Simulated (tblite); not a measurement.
# Run report: C$_{3}$H$_{10}$N$_{3}$Si$_{2}$, geometry relaxation (part 1 of 4)

- system: C$_{3}$H$_{10}$N$_{3}$Si$_{2}$, multiplicity 2
- method: GFN2-xTB geometry optimisation, gas phase (tblite 0.8.0)

It belongs to a series of runs on one base structure; here: H removed from N.

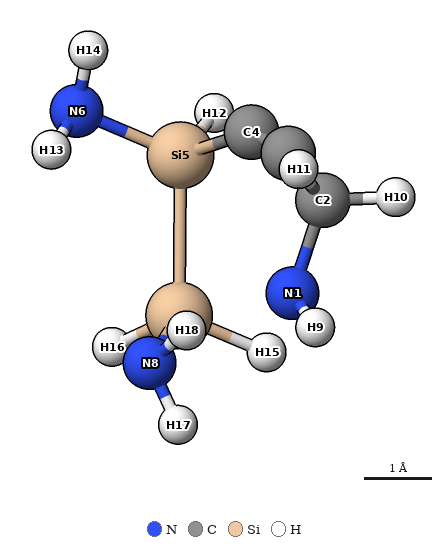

*The structure as given in the input (ball-and-stick view, seen at a tilt; atoms are numbered from 1 in the order of the input).*

Input
```
{"job": {"kind": "relax", "xc": "GFN2-xTB", "basis": "xTB"}, "charge": 0, "multiplicity": 2}
N      1.980400    -1.251600     0.873700
C      2.689300    -0.265900     0.053600
C      1.695300     0.529400    -0.624100
C      0.665600     1.017700    -1.049300
Si    -1.180100     1.156500    -1.142900
N     -1.633400     2.518500    -0.194400
Si    -1.920300    -0.918100    -0.191600
N     -1.204800    -1.227500     1.341000
H      2.670500    -1.814500     1.381500
H      3.344000    -0.761500    -0.661700
H      3.324000     0.372300     0.681300
H     -1.690000     1.382700    -2.526900
H     -1.412300     2.247600     0.778600
H     -0.942600     3.244100    -0.405300
H     -1.636000    -2.066700    -1.073900
H     -3.396300    -0.885800     0.031700
H     -1.173800    -2.235800     1.479800
H     -0.188300    -1.035100     1.237300
```

The first line tells a small driver script what to run in tblite; the rest is the geometry in Å.

Run on 1 CPU thread, shared host.

Launched with:
```bash
OMP_NUM_THREADS=1 python <driver script> task.json out
```

Log
```
step      E/eV     max force
  0    -641.60888    1.558
  1    -641.73201    1.556
  2    -641.76250    2.622
  3    -641.84870    0.697
  4    -641.90319    0.805
  5    -641.93956    0.716
  6    -641.96604    0.430
  7    -641.99123    0.420
  8    -642.01349    0.531
  9    -642.03435    0.417
 10    -642.04979    0.340
 11    -642.06382    0.284
 12    -642.07637    0.313
 13    -642.08485    0.289
 14    -642.09484    0.240
 15    -642.10614    0.212
 16    -642.11473    0.233
 17    -642.12292    0.214
 18    -642.13256    0.257
 19    -642.14308    0.196
 20    -642.15263    0.378
 21    -642.15937    0.225
 22    -642.16468    0.156
 23    -642.16764    0.139
 24    -642.17068    0.123
 25    -642.17290    0.104
 26    -642.17471    0.102
 27    -642.17641    0.087
 28    -642.17852    0.122
 29    -642.18117    0.168
 30    -642.18411    0.172
 31    -642.18668    0.104
 32    -642.18832    0.074
 33    -642.18934    0.069
 34    -642.19050    0.090
 35    -642.19189    0.094
 36    -642.19349    0.102
 37    -642.19508    0.085
 38    -642.19632    0.087
 39    -642.19729    0.085
 40    -642.19834    0.118
 41    -642.19957    0.118
 42    -642.20092    0.070
 43    -642.20211    0.084
 44    -642.20304    0.072
 45    -642.20390    0.087
 46    -642.20494    0.083
 47    -642.20610    0.078
 48    -642.20710    0.065
 49    -642.20781    0.055
 50    -642.20848    0.060
 51    -642.20951    0.080
 52    -642.21110    0.115
 53    -642.21299    0.111
 54    -642.21454    0.088
 55    -642.21569    0.083
 56    -642.21697    0.102
 57    -642.21870    0.098
 58    -642.22024    0.085
 59    -642.22126    0.067
 60    -642.22201    0.056
 61    -642.22263    0.063
 62    -642.22360    0.080
 63    -642.22486    0.138
 64    -642.22633    0.121
 65    -642.22788    0.110
 66    -642.22944    0.116
 67    -642.23106    0.110
 68    -642.23238    0.172
 69    -642.23331    0.113
 70    -642.23453    0.070
 71    -642.23644    0.067
 72    -642.23704    0.075
 73    -642.23778    0.070
 74    -642.23837    0.060
 75    -642.23938    0.100
 76    -642.24034    0.064
 77    -642.24099    0.100
 78    -642.24149    0.058
 79    -642.24208    0.048
 80    -642.24299    0.081
 81    -642.24422    0.111
 82    -642.24543    0.098
 83    -642.24653    0.096
 84    -642.24738    0.186
 85    -642.24721    0.336
 86    -642.24927    0.103
 87    -642.25049    0.090
 88    -642.25708    0.543
 89    -642.25942    0.200
 90    -642.26233    0.117
 91    -642.26141    0.702
 92    -642.26607    0.184
 93    -642.26783    0.177
 94    -642.27416    0.606
 95    -642.27915    0.150
 96    -642.28259    0.145
 97    -642.28584    0.745
 98    -642.29310    0.105
 99    -642.29570    0.107
100    -642.29863    0.420
101    -642.30139    0.140
102    -642.30296    0.099
103    -642.30877    0.116
104    -642.31236    0.134
105    -642.31482    0.132
106    -642.31698    0.100
107    -642.31936    0.137
108    -642.32269    0.145
109    -642.32541    0.245
110    -642.32785    0.128
111    -642.32962    0.078
112    -642.33112    0.087
113    -642.33246    0.117
114    -642.33437    0.110
115    -642.33638    0.111
116    -642.33812    0.079
117    -642.33907    0.080
118    -642.33956    0.083
119    -642.34006    0.076
120    -642.34067    0.067
121    -642.34147    0.060
122    -642.34254    0.079
123    -642.34384    0.087
124    -642.34522    0.084
125    -642.34641    0.079
126    -642.34729    0.058
127    -642.34778    0.045
128    -642.34809    0.089
129    -642.34841    0.088
130    -642.34899    0.078
131    -642.34969    0.063
132    -642.35034    0.055
133    -642.35065    0.036
134    -642.35079    0.030
135    -642.35089    0.031
136    -642.35101    0.025
137    -642.35119    0.033
138    -642.35135    0.028
139    -642.35147    0.023
140    -642.35157    0.024
141    -642.35169    0.028
142    -642.35186    0.043
143    -642.35213    0.048
144    -642.35248    0.042
145    -642.35287    0.048
146    -642.35328    0.058
147    -642.35368    0.054
148    -642.35398    0.038
149    -642.35415    0.028
150    -642.35425    0.023
151    -642.35434    0.028
152    -642.35445    0.029
153    -642.35457    0.030
154    -642.35464    0.022
155    -642.35468    0.016
156    -642.35471    0.012
157    -642.35473    0.010
```

Trajectory as extended XYZ (Å, eV, eV/Å), 45 of the 158 frames kept, from step=0 to step=157
```
18
Properties=species:S:1:pos:R:3:forces:R:3 step=0 energy=-641.60888
N     1.9804   -1.2516    0.8737    0.7060   0.7060  -0.5750
C     2.6893   -0.2659    0.0536   -0.5910  -0.7000   0.8450
C     1.6953    0.5294   -0.6241   -0.8330   0.0420  -0.0830
C     0.6656    1.0177   -1.0493    0.4040  -0.4440   0.0550
Si   -1.1801    1.1565   -1.1429   -0.2230  -1.2840  -0.8530
N    -1.6334    2.5185   -0.1944    0.9580   0.2010   1.0660
Si   -1.9203   -0.9181   -0.1916   -0.7230   0.5100  -0.6440
N    -1.2048   -1.2275    1.3410    1.4350  -0.3800  -0.3280
H     2.6705   -1.8145    1.3815   -0.1680   0.1800  -0.1130
H     3.3440   -0.7615   -0.6617    0.2550  -0.1820  -0.2480
H     3.3240    0.3723    0.6813    0.1560   0.0650   0.1190
H    -1.6900    1.3827   -2.5269    0.2180   0.0170   0.3630
H    -1.4123    2.2476    0.7786   -0.5530   0.5400  -0.4040
H    -0.9426    3.2441   -0.4053   -0.6060   0.2000   0.1570
H    -1.6360   -2.0667   -1.0739   -0.0860   0.2060  -0.2250
H    -3.3963   -0.8858    0.0317    0.3860  -0.0020  -0.0420
H    -1.1738   -2.2358    1.4798   -0.3120   0.1450   0.4430
H    -0.1883   -1.0351    1.2373   -0.4220   0.1810   0.4670
18
Properties=species:S:1:pos:R:3:forces:R:3 step=4 energy=-641.90319
N     2.0061   -1.2308    0.8586   -0.1820  -0.0290   0.0700
C     2.6813   -0.2815    0.0731    0.0550   0.2050  -0.1870
C     1.6656    0.5073   -0.6094    0.5380  -0.4740   0.3660
C     0.6604    0.9895   -1.0636   -0.6830  -0.0650  -0.4110
Si   -1.1968    1.0957   -1.1647    0.2140   0.0490   0.1330
N    -1.5777    2.4878   -0.1855    0.2660  -0.0720   0.1580
Si   -1.9421   -0.8942   -0.2177    0.1440  -0.2030  -0.0950
N    -1.1610   -1.2453    1.2862    0.2770  -0.0470  -0.1640
H     2.6619   -1.8032    1.3756    0.1540  -0.1090   0.1230
H     3.3534   -0.7644   -0.6665    0.0130   0.0630   0.0250
H     3.3340    0.3725    0.6849    0.0560   0.0040  -0.0300
H    -1.6765    1.3886   -2.5139    0.0330   0.0720  -0.0980
H    -1.4461    2.2816    0.7987   -0.2190   0.1890  -0.0280
H    -0.9758    3.2793   -0.3947   -0.3020  -0.0030   0.0380
H    -1.6481   -2.0451   -1.0967   -0.1580   0.1720  -0.2780
H    -3.3815   -0.8862    0.0330   -0.1230   0.0040   0.0750
H    -1.1968   -2.2330    1.5189   -0.0910   0.2080   0.1620
H    -0.1692   -1.0122    1.2719    0.0060   0.0350   0.1410
18
Properties=species:S:1:pos:R:3:forces:R:3 step=7 energy=-641.99123
N     2.0092   -1.2295    0.8665    0.1890  -0.0030   0.0970
C     2.6904   -0.2750    0.0701   -0.0650  -0.2110   0.2130
C     1.6457    0.4734   -0.5909   -0.0270   0.1010  -0.2130
C     0.6464    0.9295   -1.0987    0.2670  -0.3190  -0.0610
Si   -1.1910    1.0746   -1.1621   -0.0060   0.2230  -0.0530
N    -1.5240    2.4550   -0.1742   -0.2190   0.1810   0.1270
Si   -1.9388   -0.9055   -0.2367   -0.0400  -0.0760   0.0540
N    -1.1182   -1.2582    1.2307   -0.0130   0.0930   0.1800
H     2.6701   -1.8047    1.3829    0.0500  -0.0320   0.0360
H     3.3609   -0.7579   -0.6663    0.0100   0.0190  -0.0330
H     3.3468    0.3736    0.6824   -0.0150   0.0530  -0.0400
H    -1.6630    1.4014   -2.5158    0.0350   0.0330   0.0370
H    -1.4921    2.3216    0.8234   -0.0900  -0.0300   0.0590
H    -1.0277    3.3081   -0.3865   -0.0880  -0.0130  -0.0720
H    -1.6768   -2.0140   -1.1536   -0.1240  -0.0660  -0.3820
H    -3.3846   -0.8861    0.0438    0.0630  -0.0120   0.0550
H    -1.2205   -2.2073    1.5652    0.0530   0.1460   0.0660
H    -0.1415   -0.9926    1.3081    0.0200  -0.0860  -0.0690
18
Properties=species:S:1:pos:R:3:forces:R:3 step=11 energy=-642.06382
N     2.0377   -1.2370    0.9066    0.0640   0.0210   0.0800
C     2.6978   -0.2940    0.0892    0.0490   0.0440  -0.0930
C     1.6558    0.4383   -0.6038    0.0570  -0.1200   0.0140
C     0.6508    0.8162   -1.1582   -0.1370   0.0750   0.0300
Si   -1.1796    1.0963   -1.1542   -0.0080  -0.1590   0.0850
N    -1.5242    2.4572   -0.1434   -0.1980  -0.0790  -0.1880
Si   -1.9297   -0.9321   -0.2546    0.0740   0.1290  -0.1040
N    -1.0877   -1.2446    1.2126   -0.1320   0.1220  -0.0400
H     2.7015   -1.8222    1.4053    0.1120  -0.0380   0.0190
H     3.3690   -0.7502   -0.6659    0.0510  -0.1400   0.0790
H     3.3531    0.3856    0.6711   -0.0500   0.0100   0.0190
H    -1.6436    1.4263   -2.5124    0.0170   0.0720   0.1000
H    -1.5571    2.3533    0.8568    0.0330  -0.0320  -0.0240
H    -1.1009    3.3355   -0.3920   -0.0210   0.0800   0.0600
H    -1.7388   -1.9853   -1.2861   -0.0880   0.1570   0.0880
H    -3.3721   -0.8916    0.0690    0.1680  -0.0580   0.0230
H    -1.2315   -2.1505    1.6294    0.0000  -0.0290   0.0800
H    -0.1094   -0.9949    1.3188    0.0110  -0.0550  -0.2280
18
Properties=species:S:1:pos:R:3:forces:R:3 step=14 energy=-642.09484
N     2.0581   -1.2370    0.9313    0.0280   0.0580   0.0010
C     2.7048   -0.3017    0.0879   -0.0030  -0.0240  -0.0100
C     1.6659    0.4245   -0.6197   -0.0410  -0.1860   0.1020
C     0.6508    0.8018   -1.1581   -0.0880   0.0930   0.0910
Si   -1.1801    1.0953   -1.1428    0.0380   0.0770  -0.0430
N    -1.5737    2.4662   -0.1561    0.0840   0.0100   0.0700
Si   -1.9184   -0.9215   -0.2656   -0.0240  -0.0530   0.0930
N    -1.1061   -1.2209    1.2253    0.1910  -0.1240  -0.0760
H     2.7280   -1.8332    1.4131    0.0710   0.0480  -0.0540
H     3.3781   -0.7708   -0.6540    0.0990  -0.1060   0.0660
H     3.3433    0.3921    0.6695    0.0100   0.0160  -0.0190
H    -1.6388    1.4416   -2.4952    0.0060   0.0460   0.0350
H    -1.5605    2.3450    0.8499   -0.0170   0.0180  -0.2310
H    -1.1158    3.3399   -0.3885   -0.1550  -0.1390   0.0620
H    -1.7644   -1.9648   -1.3060    0.0070   0.0940   0.0480
H    -3.3434   -0.9020    0.0787   -0.0560  -0.0100   0.0330
H    -1.2270   -2.1359    1.6450   -0.0970   0.1790  -0.0470
H    -0.1096   -1.0124    1.2738   -0.0520   0.0040  -0.1210
18
Properties=species:S:1:pos:R:3:forces:R:3 step=18 energy=-642.13256
N     2.1034   -1.2284    0.9838    0.0040  -0.0530   0.0970
C     2.7242   -0.3252    0.0910    0.0130  -0.0460   0.0290
C     1.6493    0.3434   -0.6188    0.1080  -0.0030  -0.0200
C     0.6429    0.7456   -1.1550    0.0430   0.0860   0.1260
Si   -1.1730    1.0984   -1.1369   -0.0290  -0.0260  -0.0250
N    -1.5987    2.4548   -0.1606   -0.0670  -0.0070  -0.0100
Si   -1.9164   -0.9206   -0.2766   -0.1280   0.0920  -0.0460
N    -1.0693   -1.2156    1.1826    0.0080   0.0970  -0.0920
H     2.7910   -1.8394    1.4163    0.0490  -0.0530   0.0070
H     3.4189   -0.8171   -0.6196   -0.0040   0.0220   0.0420
H     3.3390    0.4089    0.6533   -0.0240   0.0250  -0.1100
H    -1.6208    1.4878   -2.4702   -0.0280   0.0350  -0.1520
H    -1.6099    2.3562    0.8374   -0.0310  -0.1400   0.2130
H    -1.2091    3.3549   -0.3772    0.0240   0.1410  -0.1600
H    -1.8225   -1.8956   -1.3806    0.0690  -0.0590   0.0340
H    -3.3224   -0.9195    0.1135   -0.1790   0.0130   0.0610
H    -1.2606   -2.0583    1.6997    0.0080  -0.0320   0.0250
H    -0.0747   -1.0241    1.2062    0.1640  -0.0920  -0.0170
18
Properties=species:S:1:pos:R:3:forces:R:3 step=21 energy=-642.15937
N     2.1348   -1.2280    1.0312    0.0980  -0.0350   0.0420
C     2.7365   -0.3531    0.0991    0.0040   0.0600  -0.0370
C     1.6515    0.2874   -0.6198    0.0260   0.1140  -0.0430
C     0.6470    0.7503   -1.1075   -0.0550   0.0240   0.0230
Si   -1.1724    1.1112   -1.1448   -0.0610  -0.0480   0.0080
N    -1.6274    2.4548   -0.1607    0.0020  -0.0070   0.0080
Si   -1.9449   -0.9055   -0.2767   -0.0190   0.1140  -0.0980
N    -1.0382   -1.2073    1.1452   -0.0820   0.0010  -0.0310
H     2.8423   -1.8478    1.4123    0.0000  -0.1600   0.1260
H     3.4506   -0.8527   -0.5848   -0.0610   0.0100  -0.0220
H     3.3307    0.4252    0.6218    0.0080   0.0060  -0.0100
H    -1.6173    1.5229   -2.4799    0.0640  -0.0240  -0.0520
H    -1.6364    2.3299    0.8399    0.0280   0.0630  -0.0460
H    -1.2651    3.3675   -0.3955   -0.0700  -0.0640   0.0720
H    -1.8360   -1.8645   -1.3999   -0.0070  -0.0380   0.0910
H    -3.3490   -0.9281    0.1464   -0.0030   0.0210   0.0200
H    -1.2828   -2.0034    1.7194    0.1710   0.1260  -0.0750
H    -0.0327   -1.0523    1.1427   -0.0440  -0.1620   0.0230
18
Properties=species:S:1:pos:R:3:forces:R:3 step=25 energy=-642.17290
N     2.1545   -1.2319    1.0447    0.0110   0.0040  -0.0080
C     2.7382   -0.3551    0.0991    0.0200  -0.0030   0.0380
C     1.6556    0.2949   -0.6233   -0.0450  -0.0050   0.0940
C     0.6421    0.7637   -1.0886    0.0410  -0.0300   0.0130
Si   -1.1803    1.1134   -1.1495    0.0220   0.0050  -0.0340
N    -1.6416    2.4514   -0.1633   -0.0120   0.0330   0.0040
Si   -1.9575   -0.8886   -0.2841    0.0090  -0.0560   0.0480
N    -1.0405   -1.1934    1.1337   -0.0090  -0.0680   0.0340
H     2.8517   -1.8693    1.4257   -0.0180   0.0300  -0.0260
H     3.4484   -0.8593   -0.5832   -0.0340   0.0310  -0.0530
H     3.3307    0.4298    0.6145    0.0210  -0.0280  -0.0080
H    -1.6073    1.5241   -2.4906    0.0580  -0.0160  -0.0460
H    -1.6322    2.3285    0.8357   -0.0030   0.0030   0.0450
H    -1.2791    3.3639   -0.3915   -0.0480   0.0140   0.0010
H    -1.8356   -1.8700   -1.3833   -0.0320  -0.0340   0.0310
H    -3.3567   -0.9251    0.1550    0.0050   0.0370   0.0030
H    -1.2681   -1.9894    1.7130   -0.0160   0.0710  -0.0670
H    -0.0310   -1.0814    1.1241    0.0290   0.0110  -0.0690
18
Properties=species:S:1:pos:R:3:forces:R:3 step=29 energy=-642.18117
N     2.1860   -1.2327    1.0732   -0.0480  -0.0090   0.0130
C     2.7491   -0.3650    0.1096   -0.0290   0.0060  -0.0060
C     1.6449    0.2717   -0.5930    0.0200   0.0260   0.0200
C     0.6399    0.7439   -1.0710   -0.0340   0.0130   0.0100
Si   -1.1789    1.1182   -1.1578    0.0010   0.0180   0.0730
N    -1.6544    2.4456   -0.1587   -0.0270  -0.0300  -0.0160
Si   -1.9695   -0.8859   -0.2880    0.0140   0.0700  -0.0650
N    -1.0184   -1.1900    1.1023    0.0440   0.0870  -0.0400
H     2.8774   -1.8858    1.4337    0.0350   0.0060  -0.0310
H     3.4470   -0.8656   -0.5889   -0.0410   0.0170  -0.0240
H     3.3420    0.4329    0.6004    0.0550  -0.0150   0.0360
H    -1.5710    1.5351   -2.5113    0.0590  -0.0160   0.0370
H    -1.6518    2.3351    0.8431    0.0110  -0.0660  -0.0350
H    -1.3437    3.3755   -0.3877   -0.0090   0.0350  -0.0540
H    -1.8656   -1.8656   -1.3889   -0.0470  -0.0530   0.0170
H    -3.3615   -0.9137    0.1773    0.0340   0.0330   0.0020
H    -1.2744   -1.9393    1.7197   -0.0190  -0.1300   0.1040
H    -0.0059   -1.1082    1.0744   -0.0190   0.0090  -0.0420
```

Timing: the GFN2-xTB geometry optimisation behind this (18 atoms in its input) took 1.1 s of wall time on one thread of AMD EPYC 9R45, with a peak memory of 0.18 GiB. The machine was shared with other jobs, which can slow a run.
